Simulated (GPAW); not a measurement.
## Core-hole calculation of the In K edge in YIn (Pm-3m)

Aim: the near-edge shape at the In K edge of YIn (Pm-3m), and what the core hole does to it.

Main program and level: GPAW 26.7.0; X-ray absorption from dipole matrix elements to empty bands, plane-wave PAW LDA.

## 1. Set-up

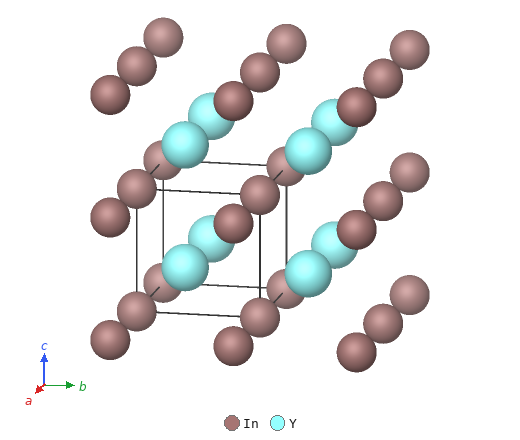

The starting structure, seen slightly off an axis (indium brown, yttrium teal). 2×2×2 cells are drawn. Some periodic images of atoms are drawn too.

Structure file:

```
In Y
1.0
     3.81000    0.00000    0.00000
     0.00000    3.81000    0.00000
     0.00000    0.00000    3.81000
In Y
1 1
Direct
  0.00000 0.00000 0.00000
  0.50000 0.50000 0.50000
```

## 2. Ground state of the crystal

The ground state comes first: it tells whether the system has a gap, which decides how the excited electron is treated.

The input, scf.py:

```python
import numpy as np
from ase import Atoms
from ase.parallel import parprint, paropen
from gpaw import GPAW, PW, FermiDirac, Mixer, MixerDif, setup_paths
from gpaw.test import gen
setup_paths.insert(0, '.')
gen('In', name='nch1s', xcname='LDA', corehole=(1, 0, 0), write_xml=True)
from gpaw.mpi import world
world.barrier()

atoms = Atoms('InY',
    cell=[[3.81, 0, 0],
     [0, 3.81, 0],
     [0, 0, 3.81]],
    scaled_positions=[[0, 0, 0],
     [0.5, 0.5, 0.5]],
    pbc=True)
atoms.calc = calc = GPAW(legacy_gpaw=True, mode=PW(430), xc='LDA', setups={0: 'nch1s'},
    kpts={'size': (7, 7, 7), 'gamma': True}, occupations=FermiDirac(0.05),
    charge=0, mixer=Mixer(0.1, 5, 50), maxiter=150,
    convergence={'density': 0.0001}, txt='scf.txt')
energy = atoms.get_potential_energy() + calc.get_reference_energy()
ef = calc.get_fermi_level()
out = dict(energy=energy, fermi=ef, forces=atoms.get_forces().tolist())
parprint(f'all-electron energy {energy:.4f} eV, Fermi level {ef:.4f} eV')
ev = np.array([[calc.get_eigenvalues(k, s) for k in range(len(calc.get_ibz_k_points()))] for s in range(calc.get_number_of_spins())])
out['homo'], out['lumo'], out['counts'] = ev[ev < ef].max(), ev[ev > ef].min(), sorted(set((ev < ef).sum((0, 2)).tolist()))
out['filled'] = (ev[:, 0] < ef).sum(1).tolist()
import json
with paropen('out.json', 'w') as f:
    json.dump(out, f)
```

The run is started by

```
$ OMP_NUM_THREADS=1 mpirun -n 4 gpaw python scf.py
```

Numbers of over 12 decimals in the logs are rounded to 6 here.

The log of the run:

```text
Input parameters:
  convergence: {density: 0.0001}
  kpts: {gamma: True,
         size: (7, 7, 7)}
  maxiter: 150
  mixer: {backend: pulay,
          beta: 0.1,
          method: separate,
          nmaxold: 5,
          weight: 50}
  mode: {ecut: 430.0,
         name: pw}
  occupations: {fixmagmom: False,
                name: fermi-dirac,
                width: 0.05}
  setups: {0: nch1s}

Initialize ...

[... PAW data sets ...]

Reference energy: -251822.176845  # eV

Spin-paired calculation

[... convergence settings ...]
Symmetries present (total): 48
  [... symmetry matrices ...]

343 k-points: 7 x 7 x 7 Monkhorst-Pack grid
20 k-points in the irreducible part of the Brillouin zone
       k-points in crystal coordinates                weights
   0:     0.00000000    0.00000000    0.00000000          1/343
   1:     0.14285714    0.00000000    0.00000000          6/343
   2:     0.14285714    0.14285714    0.00000000         12/343
   3:     0.14285714    0.14285714    0.14285714          8/343
   4:     0.28571429    0.00000000    0.00000000          6/343
   5:     0.28571429    0.14285714    0.00000000         24/343
   6:     0.28571429    0.14285714    0.14285714         24/343
   7:     0.28571429    0.28571429    0.00000000         12/343
   8:     0.28571429    0.28571429    0.14285714         24/343
   9:     0.28571429    0.28571429    0.28571429          8/343
          ...
  19:     0.42857143    0.42857143    0.42857143          8/343

Wave functions: Plane wave expansion
  Cutoff energy: 430.000 eV
  Number of coefficients (min, max): 1094, 1141
  Pulay-stress correction: 0.000000 eV/Ang^3 (de/decut=0.000000)
  Using FFTW library
  Wavefunction extrapolation:
    Improved wavefunction reuse through dual PAW basis

Occupation numbers: Fermi-Dirac:
  width: 0.0500  # eV

Eigensolver
   Davidson(niter=2)

Densities:
  Coarse grid: 20*20*20 grid
  Fine grid: 40*40*40 grid
  Total Charge: 0.000000

Density mixing:
  Method: separate
  Backend: pulay
  Linear mixing parameter: 0.1
  old densities: 5
  Width of damping distribution: 1.1
  Damping of long wavelength oscillations: 50

[... Hamiltonian set-up ...]
Number of atoms: 2
Number of atomic orbitals: 22
Number of bands in calculation: 19
Number of valence electrons: 24
Bands to converge: occupied

... initialized

Initializing position-dependent things.

Density initialized from atomic densities
Creating initial wave functions:
  19 bands from LCAO basis set

Positions:
   0 In     0.000000    0.000000    0.000000    ( 0.0000,  0.0000,  0.0000)
   1 Y      1.905000    1.905000    1.905000    ( 0.0000,  0.0000,  0.0000)

Unit cell:
           periodic     x           y           z      points  spacing
  1. axis:    yes    3.810000    0.000000    0.000000    20     0.1905
  2. axis:    yes    0.000000    3.810000    0.000000    20     0.1905
  3. axis:    yes    0.000000    0.000000    3.810000    20     0.1905

  Lengths:   3.810000   3.810000   3.810000
  Angles:   90.000000  90.000000  90.000000

Effective grid spacing dv^(1/3) = 0.1905

iter:   1    -9.809922
iter:   2    -9.764740   -2.17  -1.46
iter:   3    -9.667801   -1.69  -1.51
iter:   4    -9.675446   -3.01  -2.16
iter:   5    -9.675150c  -3.61  -2.18
iter:   6    -9.655392   -3.01  -2.25
iter:   7    -9.655709   -4.63  -2.87
iter:   8    -9.654976c  -4.66  -2.83
iter:   9    -9.654663c  -4.21  -3.04
iter:  10    -9.654609c  -5.67  -3.79
iter:  11    -9.654569c  -6.15  -3.92
iter:  12    -9.654554c  -6.28  -3.91
iter:  13    -9.654547c  -6.71  -4.07c
iter:  14    -9.654546c  -7.69c -4.40c

Converged after 14 iterations.

Dipole moment: (0.000000, -0.000000, -0.000000) |e|*Ang

Energy contributions relative to reference atoms: (reference = -251822.176845)

Kinetic:         +3.574735
Potential:       -2.938812
External:        +0.000000
XC:             -10.412658
Entropy (-ST):   -0.009800
Local:           +0.127089
SIC:             +0.000000
--------------------------
Free energy:     -9.659446
Extrapolated:    -9.654546

Showing only first 2 kpts
 Kpt  Band  Eigenvalues  Occupancy
  0    10      6.85807    1.99513
  0    11      6.85807    1.99513
  0    12      9.91004    0.00000
  0    13      9.91004    0.00000

  1    10      6.48517    2.00000
  1    11      6.92684    1.98086
  1    12      9.01415    0.00000
  1    13      9.01415    0.00000

Fermi level: 7.15882

No gap
No difference between direct/indirect transitions

Forces in eV/Ang:
  0 In   -0.00000    0.00000    0.00000
  1 Y    -0.00000   -0.00000    0.00000
Scalar-relativistic atomic LDA calculation for In (Indium, Z=49)
Core hole in 1s state (1s occupation: 2.0)
750 radial gridpoints.
|------------------------------------------------|
|------------------------------------------------|
[... the atom generator's iteration count ...]

Energy contributions:
-------------------------
Kinetic:    +6115.706985
XC:          -154.227029
Potential: -11835.281838
-------------------------
Total:      -5873.801881

state      eigenvalue         ekin         rmax
-----------------------------------------------
1s^2.0 : -1017.581163  1293.631098        0.019
2s^2.0 :  -152.446255   268.061049        0.109
2p^6.0 :  -137.031768   255.000706        0.087
3s^2.0 :   -28.909165    75.654698        0.316
3p^6.0 :   -23.842856    70.276235        0.309
3d^10.0:   -15.913640    63.755979        0.258
4s^2.0 :    -4.386138    20.023956        0.769
4p^6.0 :    -2.868927    16.821852        0.815
4d^10.0:    -0.688051    10.519707        0.931
5s^2.0 :    -0.311406     2.273089        2.145
5p^1.0 :    -0.099218     1.069591        2.831
-----------------------------------------------
(units: Bohr and Hartree)

Generating PAW setup
Kinetic energy of the core from tauc = 6169.397022
Cutoffs:
rc(s)=2.240
rc(p)=2.350
rc(d)=2.170
rc(vbar)=2.230
rc(comp)=2.150
rc(nct)=2.350

Kinetic energy of the core states: 6004.894149
Charge: 0.0
Core electrons: 36.0
Valence electrons: 13.0
Pseudo-core charge: 0.566428
Shape function alpha=2.163
Pseudo-electron charge 6.831912
state    eigenvalue         norm
--------------------------------
5s(2) :    -0.311406     1.087807
*s    :     0.688594
5p(1) :    -0.099218     1.008179
*p    :     0.900782
4d(10):    -0.688051     0.308169
*d    :     0.311949
--------------------------------

Diagonalizing with gridspacing h=0.050

state   all-electron     PAW
-------------------------------
5s:      -0.311406    -0.312130
5p:      -0.099218    -0.099945
4d:      -0.688051    -0.689005
*f:                    0.063553
-------------------------------
all-electron energy -251831.8314 eV, Fermi level 7.1588 eV
```

Run time: 4.5 s. Hardware: 4 MPI ranks of Arm Neoverse V2, shared host; peak memory 0.17 GiB.

The mesh shows no gap, so the system is treated as a metal and the core electron is put at the Fermi level (neutral cell).

## 3. Spectrum without a core hole, In atom 1

Without a hole the spectrum is the empty density of states of the right symmetry on the absorber, weighted by matrix elements. It needs only the small cell and serves as the baseline. The data set with a hole of occupation 0 only carries the core orbital.

The absorber has 8 Y at 3.30 Å and 6 In at 3.81 Å (cube and octahedron, as in bcc, site symmetry m-3m).

The input, xas.py:

```python
import numpy as np
from ase import Atoms
from ase.parallel import parprint, paropen
from gpaw import GPAW, PW, FermiDirac, Mixer, MixerDif, setup_paths
from gpaw.test import gen
setup_paths.insert(0, '.')
gen('In', name='nch1s', xcname='LDA', corehole=(1, 0, 0), write_xml=True)
from gpaw.mpi import world
world.barrier()

atoms = Atoms('InY',
    cell=[[3.81, 0, 0],
     [0, 3.81, 0],
     [0, 0, 3.81]],
    scaled_positions=[[0, 0, 0],
     [0.5, 0.5, 0.5]],
    pbc=True)
atoms.calc = calc = GPAW(legacy_gpaw=True, mode=PW(430), xc='LDA', setups={0: 'nch1s'},
    kpts={'size': (9, 9, 9), 'gamma': True}, occupations=FermiDirac(0.1),
    charge=0, mixer=Mixer(0.1, 5, 50), maxiter=150,
    convergence={'density': 0.0001}, txt='scf.txt')
energy = atoms.get_potential_energy() + calc.get_reference_energy()
ef = calc.get_fermi_level()
out = dict(energy=energy, fermi=ef, forces=atoms.get_forces().tolist())
parprint(f'all-electron energy {energy:.4f} eV, Fermi level {ef:.4f} eV')
ev = np.array([[calc.get_eigenvalues(k, s) for k in range(len(calc.get_ibz_k_points()))] for s in range(calc.get_number_of_spins())])
out['homo'], out['lumo'], out['counts'] = ev[ev < ef].max(), ev[ev > ef].min(), sorted(set((ev < ef).sum((0, 2)).tolist()))
out['filled'] = (ev[:, 0] < ef).sum(1).tolist()

from ase.units import Ha
from gpaw.xas import dipole_matrix_elements
nb = int(calc.get_number_of_electrons() / 2) + 41
top = nb
nscf = calc.fixed_density(kpts={'size': (7, 7, 7), 'gamma': True},
    convergence={'eigenstates': 1.0}, txt='nscf.txt')
nscf.diagonalize_full_hamiltonian(nbands=nb)
cell = atoms.cell.array
ops = [cell.T @ U.T @ np.linalg.inv(cell.T) for U in nscf.wfs.kd.symmetry.op_scc]
E = np.arange(-25, 34, 0.1)
fwhm = np.interp(E, [4, 25], [7.91, 7.91])
Y, X, zero, highest = 0, 0, 1e9, 1e9
for spin in range(nscf.get_number_of_spins()):
    wfs = nscf.wfs
    A = dipole_matrix_elements(wfs.setups[0])
    eps = np.zeros((wfs.kd.nibzkpts, nb))
    d = np.zeros((3, A.shape[1], wfs.kd.nibzkpts, nb), complex)
    for kpt in wfs.kpt_u:
        if kpt.s == spin and 0 in kpt.P_ani:
            eps[kpt.k] = kpt.eps_n * Ha
            d[:, :, kpt.k] = (kpt.weight * wfs.nspins / 2) ** 0.5 * np.inner(A, kpt.P_ani[0])
    world.sum(eps)
    world.sum(d)
    T = np.einsum('amkn,bmkn->abkn', d, d.conj()).real
    T = sum(np.einsum('ai,ijkn,bj->abkn', R, T, R) for R in ops) / len(ops)
    empty = eps > ef
    zero, highest = min(zero, eps[empty].min()), min(highest, eps[:, top - 1].min())
    lines = [(eps, T, empty)] if spin == 0 else lines + [(eps, T, empty)]
for eps, T, empty in lines:
    f = np.einsum('aakn->akn', T).reshape(3, -1)
    x = eps.ravel() - zero
    w = np.interp(x, E, fwhm) / 2.35482
    g = np.exp(-0.5 * ((E[:, None] - x) / w) ** 2) / (w * (2 * np.pi) ** 0.5)
    Y = Y + (f * empty.ravel()) @ g.T
    X = X + (f * ~empty.ravel()) @ g.T
out.update(E=E.round(2).tolist(), xas=Y.tolist(), xes=X.tolist(), zero=zero, valid=highest - zero, nk=len(eps), nb=nb)
for i in range(0, len(E), 10):
    parprint(f'{E[i]:7.2f}', *(f'{v:10.3e}' for v in Y[:, i]))
import json
with paropen('out.json', 'w') as f:
    json.dump(out, f)
```

The run is started by

```
$ OMP_NUM_THREADS=1 mpirun -n 4 gpaw python xas.py
```

The log of the run:

```text
Input parameters:
  convergence: {density: 0.0001}
  kpts: {gamma: True,
         size: (9, 9, 9)}
  maxiter: 150
  mixer: {backend: pulay,
          beta: 0.1,
          method: separate,
          nmaxold: 5,
          weight: 50}
  mode: {ecut: 430.0,
         name: pw}
  occupations: {fixmagmom: False,
                name: fermi-dirac,
                width: 0.1}
  setups: {0: nch1s}

Initialize ...

[...]
*d    :     0.311949
--------------------------------

Diagonalizing with gridspacing h=0.050

state   all-electron     PAW
-------------------------------
5s:      -0.311406    -0.312130
5p:      -0.099218    -0.099945
4d:      -0.688051    -0.689005
*f:                    0.063553
-------------------------------
all-electron energy -251831.8374 eV, Fermi level 7.1152 eV
[...]
32.00  1.632e-08  1.632e-08  1.632e-08
  33.00  1.526e-08  1.526e-08  1.526e-08
[key lines of the parts left out:]
Converged after 16 iterations.
Dipole moment: (-0.000000, -0.000000, -0.000000) |e|*Ang
Free energy:     -9.681429
Fermi level: 7.11520
```

Elapsed: 23 s, on 4 MPI ranks; peak memory 0.32 GiB.

The In K spectrum, In atom 1, no core hole (energy from the lowest empty level; intensity scaled to a mean of 1 over the first 20 eV):

| E (eV) | intensity |
| --- | --- |
| -2.0 | 0.26 |
| -0.5 | 0.41 |
| 1.0 | 0.58 |
| 2.5 | 0.76 |
| 4.0 | 0.93 |
| 5.5 | 1.08 |
| 7.0 | 1.17 |
| 8.5 | 1.19 |
| 10.0 | 1.16 |
| 11.5 | 1.10 |
| 13.0 | 1.05 |
| 14.5 | 1.02 |
| 16.0 | 1.01 |
| 17.5 | 1.01 |
| 19.0 | 1.00 |
| 20.5 | 0.99 |
| 22.0 | 0.98 |
| 23.5 | 0.98 |
| 25.0 | 1.00 |
| 26.5 | 1.02 |
| 28.0 | 1.04 |
| 29.5 | 1.02 |
| 31.0 | 0.96 |

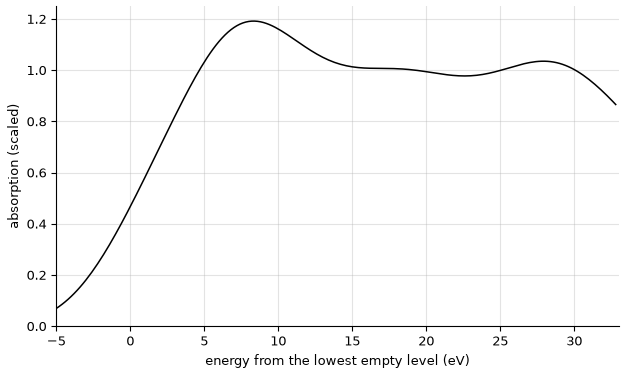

The In K edge, In atom 1, no core hole: main maxima at 8.4 and 28.0 eV.

Main maxima below 30 eV (height): 8.4 eV (1.19) and 28.0 eV (1.04). A K edge sees empty p states on the absorber.

The same matrix elements for filled bands give the In K emission of In atom 1 (ground-state approximation; energy from the lowest empty level, largest value 1):

| E (eV) | emission |
| --- | --- |
| -24.0 | 0.00 |
| -22.5 | 0.00 |
| -21.0 | 0.00 |
| -19.5 | 0.00 |
| -18.0 | 0.00 |
| -16.5 | 0.00 |
| -15.0 | 0.00 |
| -13.5 | 0.01 |
| -12.0 | 0.02 |
| -10.5 | 0.05 |
| -9.0 | 0.13 |
| -7.5 | 0.27 |
| -6.0 | 0.49 |
| -4.5 | 0.74 |
| -3.0 | 0.94 |
| -1.5 | 1.00 |
| 0.0 | 0.88 |
| 1.5 | 0.64 |
| 3.0 | 0.39 |

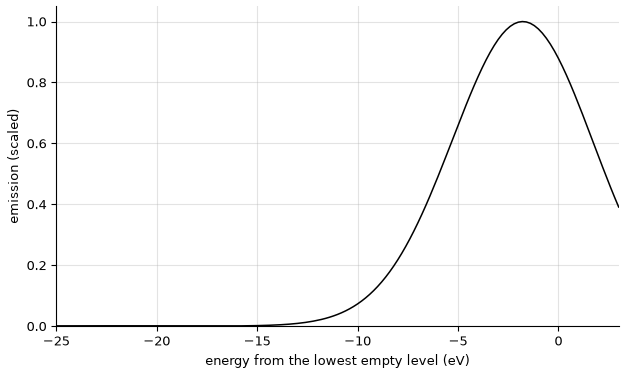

X-ray emission from the filled bands.

Emission maxima: -1.8 eV (1.00).

## 4. Reference energy of the supercell

The photon energy needs a difference of total energies, so the cell and mesh of the coming hole run are first run without a hole.

Changes to scf.py since step 2:

```diff
@@ -10,11 +10,17 @@
 
-atoms = Atoms('InY',
-    cell=[[3.81, 0, 0],
-     [0, 3.81, 0],
-     [0, 0, 3.81]],
+atoms = Atoms('In4Y4',
+    cell=[[3.81, 3.81, 3.81],
+     [-3.81, 3.81, -3.81],
+     [-3.81, 3.81, 3.81]],
     scaled_positions=[[0, 0, 0],
-     [0.5, 0.5, 0.5]],
+     [0.5, 0.5, 0],
+     [0, 0.5, 0.5],
+     [0.5, 0, 0.5],
+     [0.5, 0, 0],
+     [0, 0.5, 0],
+     [0.5, 0.5, 0.5],
+     [0, 0, 0.5]],
     pbc=True)
 atoms.calc = calc = GPAW(legacy_gpaw=True, mode=PW(430), xc='LDA', setups={0: 'nch1s'},
-    kpts={'size': (7, 7, 7), 'gamma': True}, occupations=FermiDirac(0.05),
+    kpts={'size': (5, 5, 5), 'gamma': True}, occupations=FermiDirac(0.1),
     charge=0, mixer=Mixer(0.1, 5, 50), maxiter=150,
```

The run is started by

```
$ OMP_NUM_THREADS=1 mpirun -n 4 gpaw python scf.py
```

The log of the run:

```text
Input parameters:
  convergence: {density: 0.0001}
  kpts: {gamma: True,
         size: (5, 5, 5)}
  maxiter: 150
  mixer: {backend: pulay,
          beta: 0.1,
          method: separate,
          nmaxold: 5,
          weight: 50}
  mode: {ecut: 430.0,
         name: pw}
  occupations: {fixmagmom: False,
                name: fermi-dirac,
                width: 0.1}
  setups: {0: nch1s}

Initialize ...

[...]
*s    :     0.688594
5p(1) :    -0.099218     1.008179
*p    :     0.900782
4d(10):    -0.688051     0.308169
*d    :     0.311949
--------------------------------

Diagonalizing with gridspacing h=0.050

state   all-electron     PAW
-------------------------------
5s:      -0.311406    -0.312130
5p:      -0.099218    -0.099945
4d:      -0.688051    -0.689005
*f:                    0.063553
-------------------------------
all-electron energy -1007327.3408 eV, Fermi level 7.1418 eV
[key lines of the parts left out:]
Converged after 18 iterations.
Dipole moment: (0.000000, -0.000000, -0.000000) |e|*Ang
Free energy:    -38.716083
Fermi level: 7.14175
```

It took 20 s on 4 MPI ranks; peak memory 0.23 GiB.

Reference energy: -1007327.341 eV with the cores included.

(Continued in part 2 of 2.)

[Banner, clock and machine lines of the logs are left out without a mark of their own.]

[Logs are printed without paths, hosts, clocks, repeated set-up lines and the standing remarks that a program may print on its own settings, such as how far it seeks lower states.]

[Hosts, paths, dates, database ids (printed as entryN), source tags and the programs' standing remarks are cut or masked in the printed files.]

[Lists of maxima count a maximum above −3 eV only where it reaches 4 % of the highest in the window and stands out from its surroundings by 2 % of it (1.5 % where it reaches 55 %); shoulders and weaker maxima are passed over, and of the rest the first, up to two pre-edge ones and the few strongest are named.]
